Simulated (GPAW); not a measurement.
# Work function of puckered SnTe monolayer at several levels, part 2 of 3

Wanted: work functions and dipole of puckered SnTe monolayer, with the cost of each level. Where a layer proves gapped, the work function hangs on where the smearing puts the Fermi level, and the band edges take its place.

GPAW 26.7.0; GPAW, PAW setups; layer in a repeated cell with vacuum, relaxation of atoms and in-plane cell (the session's first sound run).

So far, upper work function (eV): step 3 (plane waves, PBE) 3.79; step 4 (LDA) 4.11.

## 5. Self-consistent run: xc = "revPBE"

Level of this step: GPAW, PAW setups; slab in vacuum (GPAW).

The same geometry under revPBE, to see how far the functional moves the levels against the vacuum.

Input file run.py:

```python
import json
import numpy as np
from ase import Atoms
from gpaw import GPAW, PW

slab = Atoms(
    ['Sn', 'Te', 'Te', 'Sn'],
    positions=[
        [0.10185, 0.00000, 7.23149],
        [2.21097, 2.26252, 7.00000],
        [4.52375, 0.00000, 10.15580],
        [2.41466, 2.26252, 9.92426]],
    cell=[[4.62549, -0.0, 0.0], [0.0, 4.52505, 0.0], [0.0, 0.0, 17.1558]],
    pbc=[True, True, False])

slab.calc = GPAW(mode=PW(400), xc='revPBE', kpts={'size': (6, 6, 1), 'gamma': True},
                 occupations={'name': 'fermi-dirac', 'width': 0.05}, nbands='200%',
                 convergence={'density': 1e-05}, maxiter=200,
                 poissonsolver={'dipolelayer': 'xy'},
                 symmetry={'tolerance': 1e-3}, txt='slab.txt')
result = {}
energy = slab.get_potential_energy()
fermi = slab.calc.get_fermi_level()
v = slab.calc.get_electrostatic_potential().mean((0, 1)) - fermi
n = slab.calc.get_pseudo_density().mean((0, 1))
L = slab.cell[2, 2]
z = np.arange(len(v)) * L / len(v)
low, high = slab.positions[:, 2].min(), slab.positions[:, 2].max()
below, above = np.interp([low - 4.8, high + 4.8], z, v)
slopes = [np.interp(x, z, np.gradient(v, z)) for x in (low - 4.8, high + 4.8)]
eps = np.array([[slab.calc.get_eigenvalues(k, s) for k in range(len(slab.calc.get_ibz_k_points()))]
                for s in range(slab.calc.get_number_of_spins())]) - fermi
top, bottom = eps[eps < 0].max(), eps[eps > 0].min()
dipole = slab.get_dipole_moment()[2]
print(f'energy {energy:.4f} eV, Fermi level {fermi:.4f} eV, dipole {dipole:.5f} e A')
print(f'potential 4.8 A off the faces, from the Fermi level: lower {below:.4f} eV, upper {above:.4f} eV')
print(f'slope of the potential there: lower {slopes[0]:.5f}, upper {slopes[1]:.5f} eV/A')
print(f'nearest levels on the mesh: {top:.4f} and {bottom:.4f} eV')
print('magnetic moment', round(slab.get_magnetic_moment(), 3))
result.update(energy=energy, fermi=fermi, dipole=dipole, below=below, above=above, slopes=slopes, edges=[top, bottom],
              z=z.tolist(), v=v.tolist(), n=n.tolist(), positions=slab.positions.tolist(),
              forces=slab.get_forces(apply_constraint=False).tolist(), moments=slab.get_magnetic_moments().tolist())
json.dump(result, open('result.json', 'w'))
```

Command:

```sh
$ OMP_NUM_THREADS=1 OPENBLAS_NUM_THREADS=1 python run.py
```

The log of the run:

```text
energy -14.1115 eV, Fermi level -0.1148 eV, dipole -0.00047 e A
potential 4.8 A off the faces, from the Fermi level: lower 3.6730 eV, upper 3.6731 eV
slope of the potential there: lower -0.00028, upper 0.00028 eV/A
nearest levels on the mesh: -0.6054 and 0.6662 eV
magnetic moment 0.0
```

It took 86 s on 1 thread of Arm Neoverse V1, shared host; peak memory 0.28 GiB.

This step gave:

| Quantity | Value |
| --- | --- |
| dipole along the normal | -4.71e-4 e·Å |
| levels nearest the Fermi level on the mesh | -0.6054, 0.6662 eV from the Fermi level |
| upper work function | 3.673 eV |
| lower work function | 3.673 eV |
| upper ionisation energy | 4.279 eV |

Electrostatic potential energy of an electron (without an applied field's), less the Fermi level, planar mean against z:

```
z (Å)  electrostatic potential energy of an electron (without an applied field's), less the Fermi level, planar mean (eV)
    0                                                                                                                3.67
    1                                                                                                                3.67
    2                                                                                                                3.67
    3                                                                                                                3.67
    4                                                                                                                3.66
    5                                                                                                                3.49
    6                                                                                                               0.704
    7                                                                                                               -18.8
    8                                                                                                               -2.11
    9                                                                                                              -0.360
   10                                                                                                               -19.3
   11                                                                                                              -0.864
   12                                                                                                                3.39
   13                                                                                                                3.65
   14                                                                                                                3.67
   15                                                                                                                3.67
   16                                                                                                                3.67
   17                                                                                                                3.67
```

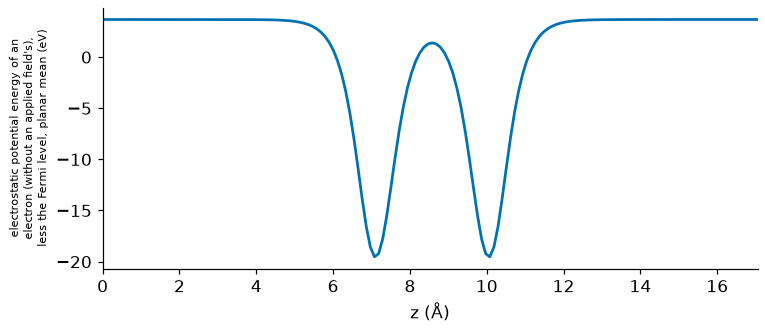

Electrostatic potential energy of an electron (without an applied field's), less the Fermi level, planar mean, plotted against z.

The highest filled level lies 0.605 eV under the Fermi level, so the ionisation energy from the upper face is 3.673 + 0.605 = 4.279 eV, against 4.387 eV in the base run.

## 6. Self-consistent run: xc = "vdW-DF2"

The same geometry under vdW-DF2, to see how far the functional moves the levels against the vacuum (the van der Waals functionals take revPBE setups).

Edit run.py of step 5 so:

```diff
@@ -15,3 +15,3 @@
 
-slab.calc = GPAW(mode=PW(400), xc='revPBE', kpts={'size': (6, 6, 1), 'gamma': True},
+slab.calc = GPAW(mode=PW(400), xc='vdW-DF2', kpts={'size': (6, 6, 1), 'gamma': True},
                  occupations={'name': 'fermi-dirac', 'width': 0.05}, nbands='200%',
```

The log of the run:

```text
energy -419.5912 eV, Fermi level -0.3774 eV, dipole -0.00047 e A
potential 4.8 A off the faces, from the Fermi level: lower 4.0745 eV, upper 4.0745 eV
slope of the potential there: lower -0.00080, upper 0.00080 eV/A
nearest levels on the mesh: -0.6126 and 0.6901 eV
magnetic moment 0.0
```

Run time: 98 s. Hardware: 1 thread; peak memory 0.49 GiB.

Numbers from this step:

- dipole along the normal: -4.67e-4 e·Å
- levels nearest the Fermi level on the mesh: -0.6126, 0.6901 eV from the Fermi level
- upper work function: 4.075 eV
- lower work function: 4.075 eV
- upper ionisation energy: 4.687 eV

The highest filled level lies 0.613 eV under the Fermi level, so the ionisation energy from the upper face is 4.075 + 0.613 = 4.687 eV, against 4.387 eV in the base run.

## 7. OptPBE vdW: xc = "optPBE-vdW"

The same geometry under optPBE-vdW, to see how far the functional moves the levels against the vacuum (the van der Waals functionals take revPBE setups).

Edit run.py of step 6 so:

```diff
@@ -15,3 +15,3 @@
 
-slab.calc = GPAW(mode=PW(400), xc='vdW-DF2', kpts={'size': (6, 6, 1), 'gamma': True},
+slab.calc = GPAW(mode=PW(400), xc='optPBE-vdW', kpts={'size': (6, 6, 1), 'gamma': True},
                  occupations={'name': 'fermi-dirac', 'width': 0.05}, nbands='200%',
```

The log of the run:

```text
energy -75.7288 eV, Fermi level -0.3168 eV, dipole -0.00047 e A
potential 4.8 A off the faces, from the Fermi level: lower 3.9461 eV, upper 3.9462 eV
slope of the potential there: lower -0.00040, upper 0.00040 eV/A
nearest levels on the mesh: -0.6136 and 0.6752 eV
magnetic moment 0.0
```

Wall time 94 s (1 thread); peak memory 0.49 GiB.

Numbers from this step:

| Item | Value |
| --- | --- |
| dipole along the normal | -4.70e-4 e·Å |
| levels nearest the Fermi level on the mesh | -0.6136, 0.6752 eV from the Fermi level |
| upper work function | 3.946 eV |
| lower work function | 3.946 eV |
| upper ionisation energy | 4.560 eV |

The electrostatic potential energy of an electron (without an applied field's), less the Fermi level, planar mean by z:

```
z (Å)  electrostatic potential energy of an electron (without an applied field's), less the Fermi level, planar mean (eV)
    0                                                                                                                3.95
    1                                                                                                                3.95
    2                                                                                                                3.95
    3                                                                                                                3.95
    4                                                                                                                3.93
    5                                                                                                                3.72
    6                                                                                                               0.832
    7                                                                                                               -18.7
    8                                                                                                               -2.06
    9                                                                                                              -0.330
   10                                                                                                               -19.2
   11                                                                                                              -0.751
   12                                                                                                                3.61
   13                                                                                                                3.92
   14                                                                                                                3.94
   15                                                                                                                3.95
   16                                                                                                                3.95
   17                                                                                                                3.95
```

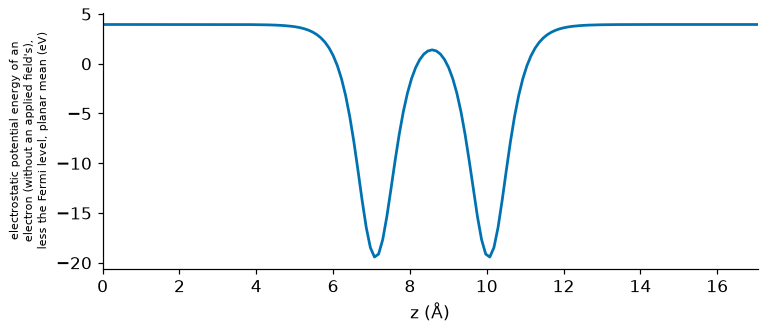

Electrostatic potential energy of an electron (without an applied field's), less the Fermi level, planar mean against z.

The highest filled level lies 0.614 eV under the Fermi level, so the ionisation energy from the upper face is 3.946 + 0.614 = 4.560 eV, against 4.387 eV in the base run.

## 8. Self-consistent run: xc = "RPBE"

The same geometry under RPBE, to see how far the functional moves the levels against the vacuum.

Edit run.py of step 7 so:

```diff
@@ -15,3 +15,3 @@
 
-slab.calc = GPAW(mode=PW(400), xc='optPBE-vdW', kpts={'size': (6, 6, 1), 'gamma': True},
+slab.calc = GPAW(mode=PW(400), xc='RPBE', kpts={'size': (6, 6, 1), 'gamma': True},
                  occupations={'name': 'fermi-dirac', 'width': 0.05}, nbands='200%',
```

The log of the run:

```text
energy -13.9565 eV, Fermi level -0.0938 eV, dipole -0.00047 e A
potential 4.8 A off the faces, from the Fermi level: lower 3.6612 eV, upper 3.6613 eV
slope of the potential there: lower -0.00029, upper 0.00029 eV/A
nearest levels on the mesh: -0.6073 and 0.6680 eV
magnetic moment 0.0
```

Elapsed: 87 s, on 1 thread; peak memory 0.28 GiB.

Numbers from this step:

```
levels nearest the Fermi level on the mesh : -0.6073, 0.6680 eV from the Fermi level
upper work function                        : 3.661 eV
lower work function                        : 3.661 eV
upper ionisation energy                    : 4.269 eV
```

The highest filled level lies 0.607 eV under the Fermi level, so the ionisation energy from the upper face is 3.661 + 0.607 = 4.269 eV, against 4.387 eV in the base run.

## 9. Real-space grid: mode = "fd"

A real-space grid is a second complete basis, so it checks the plane-wave result.

Edit run.py of step 8 so:

```diff
@@ -3,3 +3,3 @@
 from ase import Atoms
-from gpaw import GPAW, PW
+from gpaw import GPAW
 
@@ -15,3 +15,3 @@
 
-slab.calc = GPAW(mode=PW(400), xc='RPBE', kpts={'size': (6, 6, 1), 'gamma': True},
+slab.calc = GPAW(mode='fd', h=0.18, xc='PBE', kpts={'size': (6, 6, 1), 'gamma': True},
                  occupations={'name': 'fermi-dirac', 'width': 0.05}, nbands='200%',
```

The log of the run:

```text
energy -15.4419 eV, Fermi level -3.7896 eV, dipole -0.00001 e A
potential 4.8 A off the faces, from the Fermi level: lower 3.7895 eV, upper 3.7895 eV
slope of the potential there: lower -0.00024, upper 0.00024 eV/A
nearest levels on the mesh: -0.5970 and 0.6571 eV
magnetic moment 0.0
```

It took 5 min on 1 thread; peak memory 1.1 GiB.

Numbers from this step:

| Item | Value |
| --- | --- |
| dipole along the normal | -6.50e-6 e·Å |
| levels nearest the Fermi level on the mesh | -0.5970, 0.6571 eV from the Fermi level |
| upper work function | 3.790 eV |
| lower work function | 3.789 eV |
| upper ionisation energy | 4.387 eV |

The highest filled level lies 0.597 eV under the Fermi level, so the ionisation energy from the upper face is 3.790 + 0.597 = 4.387 eV, against 4.387 eV in the base run.

## 10. Atomic orbitals: mode = "lcao"

Atom-centred orbitals end a few angstrom from the surface, which tests how much the density's tail matters.

Edit run.py of step 9 so:

```diff
@@ -15,4 +15,4 @@
 
-slab.calc = GPAW(mode='fd', h=0.18, xc='PBE', kpts={'size': (6, 6, 1), 'gamma': True},
-                 occupations={'name': 'fermi-dirac', 'width': 0.05}, nbands='200%',
+slab.calc = GPAW(mode='lcao', basis='dzp', h=0.18, xc='PBE', kpts={'size': (6, 6, 1), 'gamma': True},
+                 occupations={'name': 'fermi-dirac', 'width': 0.05}, nbands='120%',
                  convergence={'density': 1e-05}, maxiter=200,
```

The log of the run:

```text
energy -14.1032 eV, Fermi level -3.7341 eV, dipole -0.00001 e A
potential 4.8 A off the faces, from the Fermi level: lower 3.7340 eV, upper 3.7341 eV
slope of the potential there: lower -0.00000, upper 0.00000 eV/A
nearest levels on the mesh: -0.6177 and 0.6798 eV
magnetic moment 0.0
```

It took 46 s on 1 thread; peak memory 0.35 GiB.

This step gave:

```
dipole along the normal                    : -6.80e-6 e·Å
levels nearest the Fermi level on the mesh : -0.6177, 0.6798 eV from the Fermi level
upper work function                        : 3.734 eV
lower work function                        : 3.734 eV
upper ionisation energy                    : 4.352 eV
```

Electrostatic potential energy of an electron (without an applied field's), less the Fermi level, planar mean against z:

```
z (Å)  electrostatic potential energy of an electron (without an applied field's), less the Fermi level, planar mean (eV)
    0                                                                                                                3.73
    1                                                                                                                3.73
    2                                                                                                                3.73
    3                                                                                                                3.73
    4                                                                                                                3.73
    5                                                                                                                3.62
    6                                                                                                               0.847
    7                                                                                                               -18.9
    8                                                                                                               -2.18
    9                                                                                                              -0.469
   10                                                                                                               -19.4
   11                                                                                                              -0.704
   12                                                                                                                3.53
   13                                                                                                                3.73
   14                                                                                                                3.73
   15                                                                                                                3.73
   16                                                                                                                3.73
   17                                                                                                                3.73
```

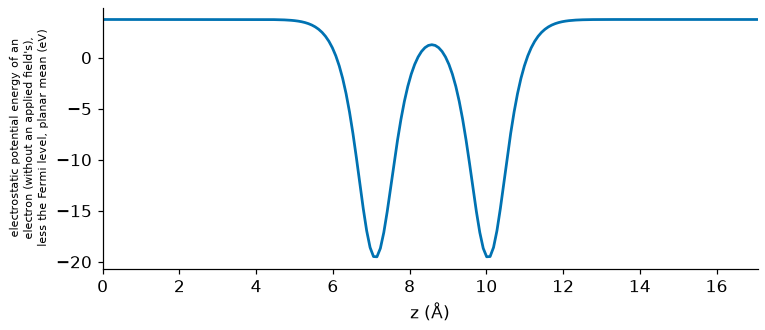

Electrostatic potential energy of an electron (without an applied field's), less the Fermi level, planar mean, plotted against z.

The highest filled level lies 0.618 eV under the Fermi level, so the ionisation energy from the upper face is 3.734 + 0.618 = 4.352 eV, against 4.387 eV in the base run.

(Continued in part 3 of 3.)

[Logs are printed without paths, hosts, clocks, repeated set-up lines and the standing remarks that a program may print on its own settings, such as how far it seeks lower states.]

[Hosts, paths, dates, database ids (printed as entryN), source tags and the programs' standing remarks are cut or masked in the printed files.]
